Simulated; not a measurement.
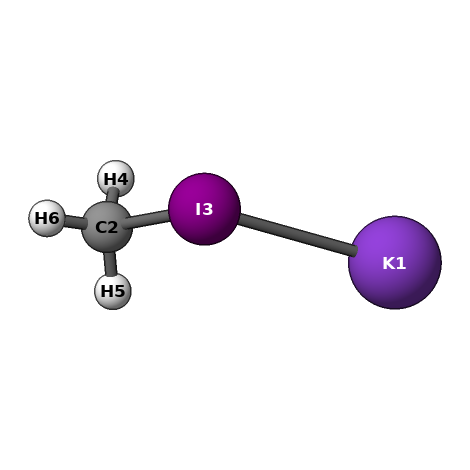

The questions are on Mulliken charges. State: charge +1, singlet. The computed structure is the end point of a PBE-D4/def2-SVP optimisation. No frequency run is at hand to confirm it as a minimum. Method: RKS PBE-D4/def2-SVP, core potentials on I.

Give the Mulliken charges atom by atom.

```json
{"atom": "K1", "value (e)": "0.86"}
{"atom": "C2", "value (e)": "−0.25"}
{"atom": "I3", "value (e)": "0.00"}
{"atom": "H4", "value (e)": "0.13"}
{"atom": "H5", "value (e)": "0.12"}
{"atom": "H6", "value (e)": "0.14"}
```

Mulliken values depend strongly on the basis set and can even reverse the polarity of a bond.

The run behind this (6 atoms in its input) took 21 s on 4 threads of Arm Neoverse N1. The host was shared with other jobs. The program was a development build.
